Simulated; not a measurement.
C2HAlF2O

```yaml
atoms:
  - { symbol: F, position_ang: [-0.7711, -1.3581, 1.4437] }
  - { symbol: C, position_ang: [-0.2065, -0.5466, 0.5023] }
  - { symbol: C, position_ang: [0.9655, -0.6385, -0.1660] }
  - { symbol: O, position_ang: [0.9526, 0.5631, -0.9458] }
  - { symbol: Al, position_ang: [-0.7053, 1.0032, -0.3341] }
  - { symbol: F, position_ang: [-1.9846, 2.2878, -0.4593] }
  - { symbol: H, position_ang: [1.8107, -1.3789, -0.0865] }
```

All numbers below come from SCF PBE0, Gaussian basis.

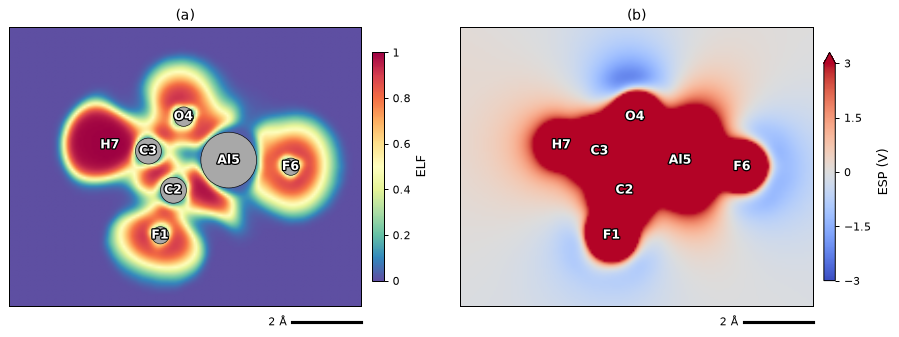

Figure 1. (a) ELF; (b) electrostatic potential on the molecular plane. Grey discs cover the atomic cores in the ELF map.

Read the bonding off the picture.

Answer. Atoms in the plane: F, C, O, Al and H. C–C (1.35 Å): the ELF peaks at about 0.90 between the atoms (localised, covalent bonding). C–F (1.37 Å): the ELF peaks at about 0.85 between the atoms; a polar covalent bond. C–O (1.43 Å): the ELF peaks at about 0.85 between the atoms, as expected for a polar covalent bond. Al–F (1.82 Å): the ELF peaks at about 0.80 in the valence shell of F, 0.6 Å from its nucleus, and is about 0.35 at the midpoint. Al–O (1.82 Å): the ELF peaks at about 0.90 in the valence shell of O, 0.7 Å from its nucleus, and is about 0.50 at the midpoint. The ELF also peaks beside F1, F6 and O4, away from the bonds: lone-pair regions. In this plane, outside the dense part of the molecule, the potential is most negative (−2.2 V) near O4.

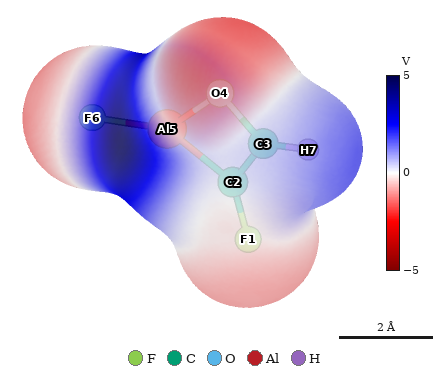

Figure 2. The molecular electrostatic potential painted on the density surface at 0.002 e/bohr³, seen at a tilt; red is negative and blue positive.

Which sites attract a positive test charge, and which a negative one?

Answer. A positive charge is drawn to the negative regions and a negative charge to the positive ones. The most negative region (about −1.6 V) lies over O4, the most positive (about +4.8 V) over Al5. O4 is a likely acceptor of a hydrogen bond.

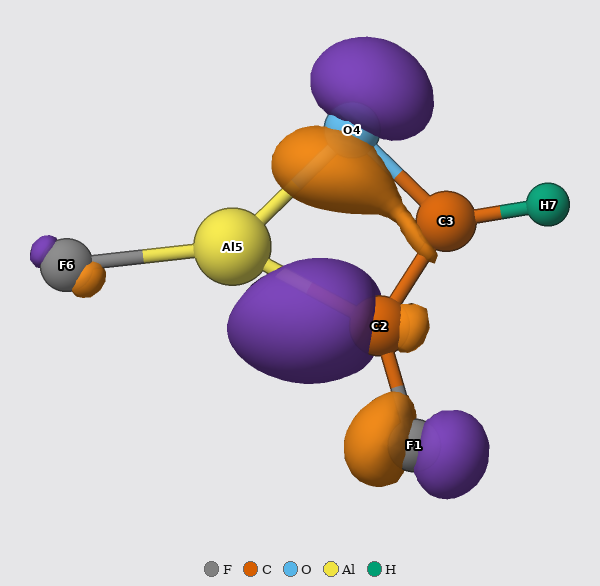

Figure 3. The HOMO−1 at ±0.2 Å⁻³ᐟ² (orange and purple are the two phases), seen across its widest extent.

Where does this orbital lie, and at what energy?

Answer. By Hirshfeld shares it lies mainly on O4 (about 35 %), C2 (about 25 %), F1 (about 20 %) and Al5 (about 15 %); it is symmetric in the molecular plane (an in-plane orbital: σ, lone-pair or in-plane π type). Its energy is −8.78 eV.

Timing: the run behind this (7 atoms in its input) took 3 s of wall time on one thread of Arm Neoverse V1. The host was shared, and the program was a development build.
